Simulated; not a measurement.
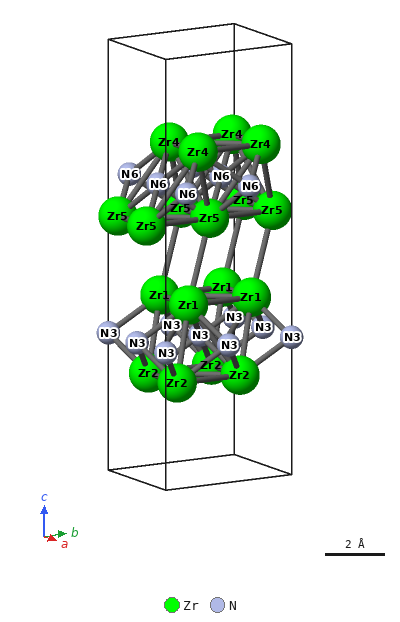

**Figure 1.** The starting structure (ball-and-stick view of the 2 × 2 repeat of the cell, with the vacuum cut short, seen slightly off an axis; atoms are numbered from 1 in the order of the input). An atom can appear more than once, as a periodic image.

**Zr2N: geometry relaxation (part 1 of 3)**

- system: Zr2N (slab, 6 atoms in the cell)
- method: DFT PBE+D3(BJ), scalar-relativistic, plane waves, PAW, PAW set soft_1, no spin polarisation

The input holds or restrains some coordinates. Forces given for the steps count only the free coordinates. Figures and captions count atoms from 1; the log counts them from 0 in places.

The program's output:
```
Engine: dft, aarch64-unknown-linux-gnu
Pseudopotentials: kind: paw
Pseudopotential: Zr, paw, valence charge 12, recommended cutoff 420 eV (normal), [file]
Pseudopotential: N, paw, valence charge 5, recommended cutoff 420 eV (normal), [file]
Functional definition: PBE
  parameter kappa = 0.804
  parameter beta = 0.06672455060314922
  exchange = pbe_x(kappa = kappa, mu = beta*pi^2/3)
  correlation = pbe_c(beta = beta)
Crystal: 6 atoms, lattice volume = 201.628 Å³
Basis set: ecut = 420 eV, 3987 PW (Γ), exchange–correlation on 48×48×320 points (8 copies of the dense FFT grid, shifted against one another)
Bands: 35, of which v1, the nominal top of the filled ones, is band 29 counted from 1 (28 counted from 0)
Symmetry: 1 space group operations
Space group: P1 (ITA 1), of the structure as read, at distance tolerance 5.9e-5 Å
k-points: 74 of 144 (time reversal used)
Non-local potential: Zr, projectors of the file, l = 0: 3, l = 1: 2, l = 2: 2, l = 3: 1
Non-local potential: N, projectors of the file, l = 0: 2, l = 1: 2, l = 2: 1
PAW form: soft (Blöchl's): semilocal exchange-correlation on the pseudo side does not see the compensation charge
PAW one-centre angular grid: Zr, 590 points (default); XC on 64 Gauss nodes
PAW one-centre angular grid: N, 110 points (default); XC on 64 Gauss nodes
Initial density: superposition of atomic densities (neutral atoms: chi_scale 0, normalization atom)
Initial wavefunctions: pseudopotential atomic-orbital guess
Functional: x = pbe(κ = 0.804, μ = 0.2195149727645171), c = pbe(β = 0.06672455060314922)
SCF iter   1: F=—  HF=-17517.533446 eV  |F-HF|=—  |Δ(HF+E_count)|=         —  Δρ=8.45e-2  dr2=5.73e1  ethr=3.10e-3  p=0.000 e·Å  D=1.02e-6 V/Å  ΔV_dip=-0.00 eV  dr2_dipole=1.00e-5  V_vac-E_F(+/−)=7.33/7.33 eV  ⟨swp⟩=7.2  Hψ=12534  notcnv=0
efield: sawtooth ramp at fractional position 0.8555 (placed from the atoms, in the widest stretch of the axis that holds none; the zero of the levels goes with the place), width 0.0400; the density the first Hamiltonian is built on has a dipole p = 0.000 e·Å; the dipole correction subtracts the counter field D = 1.02e-6 V/Å, which shifts the + side's vacuum level by -0.00 eV against the − side's; the planar-averaged density in the ramp window peaks in size at 2.7e-6 e/Å³
preconditioner: auto → LDOS  [metal: Δε(μ)=0.002 eV  Ē_g=6.281 eV  σ=0.100 eV  W_gap=0.01  n_scr=14 (ndim 8)  ℏωp=12.3 eV  f_vac=0.449  D(μ)=4.09/eV (n_scr^D=12)  β→1.0]
SCF iter   2: F=—  HF=-17513.210843 eV  |F-HF|=—  |Δ(HF+E_count)|=    4.32e0  Δρ=7.75e-2  dr2=3.00e1  ethr=3.10e-3  p=0.000 e·Å  D=7.88e-5 V/Å  ΔV_dip=-0.00 eV  dr2_dipole=2.96e-4  V_vac-E_F(+/−)=4.11/4.12 eV  ⟨swp⟩=6.2  Hψ=8080  notcnv=0  defer=55
SCF iter   3: F=—  HF=-17510.496335 eV  |F-HF|=—  |Δ(HF+E_count)|=    2.71e0  Δρ=1.03e-2  dr2=2.35e0  ethr=3.10e-3  p=0.000 e·Å  D=1.20e-4 V/Å  ΔV_dip=-0.00 eV  dr2_dipole=8.96e-6  V_vac-E_F(+/−)=5.11/5.11 eV  ⟨swp⟩=5.3  Hψ=7164  notcnv=0  defer=65
SCF iter   4: F=—  HF=-17510.408134 eV  |F-HF|=—  |Δ(HF+E_count)|=   8.82e-2  Δρ=6.73e-3  dr2=1.68e-1  ethr=3.10e-3  p=0.000 e·Å  D=9.45e-5 V/Å  ΔV_dip=-0.00 eV  dr2_dipole=6.55e-6  V_vac-E_F(+/−)=4.60/4.61 eV  ⟨swp⟩=2.9  Hψ=3441  notcnv=0  defer=42
SCF iter   5: F=—  HF=-17510.387882 eV  |F-HF|=—  |Δ(HF+E_count)|=   2.03e-2  Δρ=1.61e-3  dr2=5.54e-2  ethr=2.90e-4  p=0.000 e·Å  D=6.56e-5 V/Å  ΔV_dip=-0.00 eV  dr2_dipole=1.66e-7  V_vac-E_F(+/−)=4.51/4.51 eV  ⟨swp⟩=2.1  Hψ=3918  notcnv=0  defer=41
SCF iter   6: F=—  HF=-17510.387963 eV  |F-HF|=—  |Δ(HF+E_count)|=   8.03e-5  Δρ=8.77e-4  dr2=9.17e-3  ethr=9.55e-5  p=0.000 e·Å  D=1.33e-5 V/Å  ΔV_dip=-0.00 eV  dr2_dipole=7.31e-8  V_vac-E_F(+/−)=4.51/4.51 eV  ⟨swp⟩=1.9  Hψ=2889  notcnv=0  defer=41
SCF iter   7: F=—  HF=-17510.387342 eV  |F-HF|=—  |Δ(HF+E_count)|=   6.20e-4  Δρ=1.79e-4  dr2=1.02e-3  ethr=1.58e-5  p=0.000 e·Å  D=1.82e-6 V/Å  ΔV_dip=-0.00 eV  dr2_dipole=4.73e-8  V_vac-E_F(+/−)=4.47/4.47 eV  ⟨swp⟩=2.0  Hψ=3277  notcnv=0  defer=41
SCF iter   8: F=—  HF=-17510.387284 eV  |F-HF|=—  |Δ(HF+E_count)|=   5.80e-5  Δρ=9.14e-5  dr2=2.55e-4  ethr=1.76e-6  p=-0.000 e·Å  D=-4.10e-6 V/Å  ΔV_dip=0.00 eV  dr2_dipole=1.10e-8  V_vac-E_F(+/−)=4.44/4.44 eV  ⟨swp⟩=2.0  Hψ=3471  notcnv=0  defer=41
SCF iter   9: F=—  HF=-17510.387275 eV  |F-HF|=—  |Δ(HF+E_count)|=   9.17e-6  Δρ=4.65e-5  dr2=6.84e-5  ethr=4.39e-7  p=-0.000 e·Å  D=-6.62e-6 V/Å  ΔV_dip=0.00 eV  dr2_dipole=1.46e-9  V_vac-E_F(+/−)=4.44/4.44 eV  ⟨swp⟩=1.5  Hψ=2753  notcnv=0  defer=41
SCF iter  10: F=—  HF=-17510.387154 eV  |F-HF|=—  |Δ(HF+E_count)|=   1.21e-4  Δρ=9.69e-6  dr2=5.54e-7  ethr=1.18e-7  p=-0.000 e·Å  D=-7.87e-6 V/Å  ΔV_dip=0.00 eV  dr2_dipole=1.35e-9  V_vac-E_F(+/−)=4.44/4.44 eV  ⟨swp⟩=1.6  Hψ=2930  notcnv=0  defer=41
iter 11 did not close the SCF: its close was put off until two iterations running show no level that it waits for move by more than its bar (scf_convergence_deferred on its scf_iter line)
SCF iter  11: F=-17510.387154 eV  HF=-17510.387154 eV  |F-HF|=1.61e-8  |Δ(HF+E_count)|=   2.67e-8  Δρ=3.37e-6  dr2=4.18e-8  ethr=3.88e-10  p=-0.000 e·Å  D=-8.72e-6 V/Å  ΔV_dip=0.00 eV  dr2_dipole=1.28e-9  V_vac-E_F(+/−)=4.43/4.43 eV  ⟨swp⟩=21.4  Hψ=25487  notcnv=0
iter 12 did not close the SCF: its close was put off until two iterations running show no level that it waits for move by more than its bar (scf_convergence_deferred on its scf_iter line)
SCF iter  12: F=-17510.387154 eV  HF=-17510.387154 eV  |F-HF|=1.50e-9  |Δ(HF+E_count)|=   1.08e-8  Δρ=9.58e-7  dr2=2.04e-9  ethr=7.21e-11  p=-0.000 e·Å  D=-8.70e-6 V/Å  ΔV_dip=0.00 eV  dr2_dipole=7.15e-11  V_vac-E_F(+/−)=4.43/4.43 eV  ⟨swp⟩=8.3  Hψ=18399  notcnv=0
SCF iter  13: F=-17510.387154 eV  HF=-17510.387154 eV  |F-HF|=2.73e-10  |Δ(HF+E_count)|=   2.37e-9  Δρ=3.52e-7  dr2=4.88e-10  ethr=3.51e-12  p=-0.000 e·Å  D=-8.81e-6 V/Å  ΔV_dip=0.00 eV  dr2_dipole=1.18e-11  V_vac-E_F(+/−)=4.43/4.43 eV  ⟨swp⟩=7.1  Hψ=16301  notcnv=0
SCF 1 converged in 13 iterations: F = -17510.387154 eV  dr2 = 4.88e-10
  greatest PAW one-centre occupation: 0.997 electrons in one spin orbital (limit 2), on the Zr atom at site 0 (counted from 0), in its partial waves of l = 0
relax step   1: F+E_penalty+E_count = -17510.38715440 eV  Δ(F+E_penalty+E_count) = +0.000e0 eV  max|allowed force component| = 6.599e-1 eV/Å  Δτ_max = 0.0000 Å  (13 SCF iters, dr2 threshold 2.25e-7 eV, accepted)
Initial density: handed on by an earlier stage of this run
Initial wavefunctions: those handed on with the density
SCF iter   1: F=—  HF=-17510.651413 eV  |F-HF|=—  |Δ(HF+E_count)|=         —  Δρ=1.64e-2  dr2=9.00e0  ethr=3.10e-3  p=-0.000 e·Å  D=-9.70e-6 V/Å  ΔV_dip=0.00 eV  dr2_dipole=7.50e-1  V_vac-E_F(+/−)=4.39/4.39 eV  ⟨swp⟩=6.0  Hψ=8289  notcnv=0  defer=21
efield: sawtooth ramp at fractional position 0.8555 (handed on by an earlier solve), width 0.0400; the density the first Hamiltonian is built on has a dipole p = -0.000 e·Å; the dipole correction subtracts the counter field D = -9.70e-6 V/Å, which shifts the + side's vacuum level by +0.00 eV against the − side's; the planar-averaged density in the ramp window peaks in size at 4.0e-6 e/Å³
preconditioner: auto → LDOS  [metal: Δε(μ)=0.014 eV  Ē_g=6.429 eV  σ=0.100 eV  W_gap=0.08  n_scr=14 (ndim 8)  ℏωp=13.3 eV  f_vac=0.463  D(μ)=5.12/eV (n_scr^D=14)  β→1.0]
SCF iter   2: F=—  HF=-17510.477250 eV  |F-HF|=—  |Δ(HF+E_count)|=   1.74e-1  Δρ=1.27e-2  dr2=5.20e0  ethr=3.10e-3  p=0.007 e·Å  D=6.26e-3 V/Å  ΔV_dip=-0.14 eV  dr2_dipole=1.87e-1  V_vac-E_F(+/−)=4.29/4.43 eV  ⟨swp⟩=3.0  Hψ=4540  notcnv=0  defer=36
SCF iter   3: F=—  HF=-17510.337611 eV  |F-HF|=—  |Δ(HF+E_count)|=   1.40e-1  Δρ=2.55e-3  dr2=1.98e-1  ethr=3.10e-3  p=0.003 e·Å  D=2.56e-3 V/Å  ΔV_dip=-0.06 eV  dr2_dipole=8.23e-3  V_vac-E_F(+/−)=4.40/4.46 eV  ⟨swp⟩=1.9  Hψ=3262  notcnv=0  defer=38
SCF iter   4: F=—  HF=-17510.332001 eV  |F-HF|=—  |Δ(HF+E_count)|=   5.61e-3  Δρ=5.19e-4  dr2=2.53e-3  ethr=3.42e-4  p=0.002 e·Å  D=1.60e-3 V/Å  ΔV_dip=-0.04 eV  dr2_dipole=1.46e-4  V_vac-E_F(+/−)=4.42/4.45 eV  ⟨swp⟩=1.9  Hψ=3122  notcnv=0  defer=49
SCF iter   5: F=—  HF=-17510.330898 eV  |F-HF|=—  |Δ(HF+E_count)|=   1.10e-3  Δρ=3.09e-4  dr2=8.56e-4  ethr=4.37e-6  p=0.001 e·Å  D=9.22e-4 V/Å  ΔV_dip=-0.02 eV  dr2_dipole=1.85e-6  V_vac-E_F(+/−)=4.44/4.46 eV  ⟨swp⟩=2.0  Hψ=3651  notcnv=0  defer=49
SCF iter   6: F=—  HF=-17510.330873 eV  |F-HF|=—  |Δ(HF+E_count)|=   2.45e-5  Δρ=1.20e-4  dr2=8.76e-5  ethr=1.48e-6  p=0.001 e·Å  D=5.76e-4 V/Å  ΔV_dip=-0.01 eV  dr2_dipole=1.36e-6  V_vac-E_F(+/−)=4.45/4.46 eV  ⟨swp⟩=2.0  Hψ=3204  notcnv=0  defer=49
SCF iter   7: F=-17510.330868 eV  HF=-17510.330875 eV  |F-HF|=7.03e-6  |Δ(HF+E_count)|=   1.27e-6  Δρ=4.16e-5  dr2=1.28e-5  ethr=4.69e-8  p=0.000 e·Å  D=2.45e-4 V/Å  ΔV_dip=-0.01 eV  dr2_dipole=1.46e-6  V_vac-E_F(+/−)=4.46/4.47 eV  ⟨swp⟩=22.6  Hψ=30499  notcnv=0
SCF 2 converged in 7 iterations: F = -17510.330868 eV  dr2 = 1.28e-5
  greatest PAW one-centre occupation: 0.997 electrons in one spin orbital (limit 2), on the Zr atom at site 4 (counted from 0), in its partial waves of l = 0
relax step   2: F+E_penalty+E_count = -17510.33086752 eV  Δ(F+E_penalty+E_count) = +5.629e-2 eV  max|allowed force component| = 1.357e0 eV/Å  Δτ_max = 0.1945 Å  (7 SCF iters, dr2 threshold 2.72e-5 eV, rejected (line search))
SCF iter   1: F=—  HF=-17510.528068 eV  |F-HF|=—  |Δ(HF+E_count)|=         —  Δρ=1.05e-2  dr2=3.97e0  ethr=3.10e-3  p=0.000 e·Å  D=2.45e-4 V/Å  ΔV_dip=-0.01 eV  dr2_dipole=1.06e-1  V_vac-E_F(+/−)=4.44/4.45 eV  ⟨swp⟩=4.2  Hψ=6146  notcnv=0  defer=43
efield: sawtooth ramp at fractional position 0.8555 (handed on by an earlier solve), width 0.0400; the density the first Hamiltonian is built on has a dipole p = 0.000 e·Å; the dipole correction subtracts the counter field D = 2.45e-4 V/Å, which shifts the + side's vacuum level by -0.01 eV against the − side's; the planar-averaged density in the ramp window peaks in size at 3.3e-6 e/Å³
preconditioner: auto → LDOS  [metal: Δε(μ)=0.014 eV  Ē_g=6.520 eV  σ=0.100 eV  W_gap=0.08  n_scr=14 (ndim 8)  ℏωp=13.3 eV  f_vac=0.458  D(μ)=6.40/eV (n_scr^D=46)  β→1.0]
SCF iter   2: F=—  HF=-17510.432160 eV  |F-HF|=—  |Δ(HF+E_count)|=   9.59e-2  Δρ=3.37e-3  dr2=2.08e-1  ethr=3.10e-3  p=-0.000 e·Å  D=-3.94e-4 V/Å  ΔV_dip=0.01 eV  dr2_dipole=9.84e-4  V_vac-E_F(+/−)=4.45/4.44 eV  ⟨swp⟩=1.4  Hψ=3223  notcnv=0  defer=46
SCF iter   3: F=—  HF=-17510.425378 eV  |F-HF|=—  |Δ(HF+E_count)|=   6.78e-3  Δρ=9.31e-4  dr2=8.33e-3  ethr=3.58e-4  p=-0.001 e·Å  D=-4.53e-4 V/Å  ΔV_dip=0.01 eV  dr2_dipole=2.94e-3  V_vac-E_F(+/−)=4.47/4.46 eV  ⟨swp⟩=2.0  Hψ=3221  notcnv=0  defer=49
SCF iter   4: F=—  HF=-17510.424478 eV  |F-HF|=—  |Δ(HF+E_count)|=   9.01e-4  Δρ=3.71e-4  dr2=5.74e-4  ethr=1.44e-5  p=-0.000 e·Å  D=-4.21e-4 V/Å  ΔV_dip=0.01 eV  dr2_dipole=7.52e-5  V_vac-E_F(+/−)=4.47/4.46 eV  ⟨swp⟩=2.0  Hψ=3415  notcnv=0  defer=49
SCF iter   5: F=—  HF=-17510.424439 eV  |F-HF|=—  |Δ(HF+E_count)|=   3.87e-5  Δρ=1.67e-4  dr2=1.25e-4  ethr=9.90e-7  p=-0.000 e·Å  D=-2.99e-4 V/Å  ΔV_dip=0.01 eV  dr2_dipole=2.85e-5  V_vac-E_F(+/−)=4.46/4.46 eV  ⟨swp⟩=2.8  Hψ=3938  notcnv=0  defer=49
SCF iter   6: F=—  HF=-17510.424434 eV  |F-HF|=—  |Δ(HF+E_count)|=   4.96e-6  Δρ=3.41e-5  dr2=8.19e-6  ethr=2.15e-7  p=-0.000 e·Å  D=-1.94e-4 V/Å  ΔV_dip=0.00 eV  dr2_dipole=1.78e-6  V_vac-E_F(+/−)=4.46/4.46 eV  ⟨swp⟩=2.1  Hψ=3317  notcnv=0  defer=49
SCF iter   7: F=—  HF=-17510.424311 eV  |F-HF|=—  |Δ(HF+E_count)|=   1.23e-4  Δρ=1.75e-5  dr2=1.03e-6  ethr=1.41e-8  p=-0.000 e·Å  D=-8.10e-5 V/Å  ΔV_dip=0.00 eV  dr2_dipole=2.41e-8  V_vac-E_F(+/−)=4.46/4.46 eV  ⟨swp⟩=2.2  Hψ=3971  notcnv=0  defer=49
SCF iter   8: F=—  HF=-17510.424312 eV  |F-HF|=—  |Δ(HF+E_count)|=   5.09e-7  Δρ=4.66e-6  dr2=2.76e-7  ethr=1.78e-9  p=0.000 e·Å  D=2.79e-6 V/Å  ΔV_dip=-0.00 eV  dr2_dipole=2.46e-8  V_vac-E_F(+/−)=4.46/4.46 eV  ⟨swp⟩=2.1  Hψ=3626  notcnv=0  defer=49
iter 9 did not close the SCF: its close was put off until two iterations running show no level that it waits for move by more than its bar (scf_convergence_deferred on its scf_iter line)
SCF iter   9: F=-17510.424312 eV  HF=-17510.424312 eV  |F-HF|=2.32e-8  |Δ(HF+E_count)|=   6.88e-8  Δρ=1.81e-6  dr2=3.17e-8  ethr=1.72e-10  p=0.000 e·Å  D=3.70e-5 V/Å  ΔV_dip=-0.00 eV  dr2_dipole=1.64e-10  V_vac-E_F(+/−)=4.46/4.46 eV  ⟨swp⟩=17.9  Hψ=21931  notcnv=0
iter 10 did not close the SCF: its close was put off until two iterations running show no level that it waits for move by more than its bar (scf_convergence_deferred on its scf_iter line)
SCF iter  10: F=-17510.424312 eV  HF=-17510.424312 eV  |F-HF|=4.43e-9  |Δ(HF+E_count)|=   3.86e-9  Δρ=9.06e-7  dr2=4.83e-9  ethr=5.47e-11  p=0.000 e·Å  D=4.45e-5 V/Å  ΔV_dip=-0.00 eV  dr2_dipole=3.85e-10  V_vac-E_F(+/−)=4.46/4.46 eV  ⟨swp⟩=8.3  Hψ=17746  notcnv=0
SCF iter  11: F=-17510.424312 eV  HF=-17510.424312 eV  |F-HF|=4.95e-10  |Δ(HF+E_count)|=  2.22e-10  Δρ=3.92e-7  dr2=6.75e-10  ethr=8.34e-12  p=0.000 e·Å  D=4.74e-5 V/Å  ΔV_dip=-0.00 eV  dr2_dipole=2.62e-15  V_vac-E_F(+/−)=4.46/4.46 eV  ⟨swp⟩=7.4  Hψ=16638  notcnv=0
SCF 3 converged in 11 iterations: F = -17510.424312 eV  dr2 = 6.75e-10
relax step   3: F+E_penalty+E_count = -17510.42431174 eV  Δ(F+E_penalty+E_count) = -3.716e-2 eV  max|allowed force component| = 1.498e-1 eV/Å  Δτ_max = 0.0945 Å  (11 SCF iters, accepted)
iter 1 solved again at ethr=3.78e-4 eV; its pass at ethr=3.10e-3 eV (dr2=2.19e-1 eV) is discarded
```

The PBE+D3(BJ) relaxation behind this (6 atoms in its input) took 7.7 min (wall time) on one thread of Arm Neoverse V1, with a peak memory of 0.72 GiB. The command was `dft run input.yaml --threads 1 --pin off --max-ram 3072MiB --backend cpu --events-out ev --progress --plain --runs-dir out`. The host was shared with other jobs. The program was a development build.
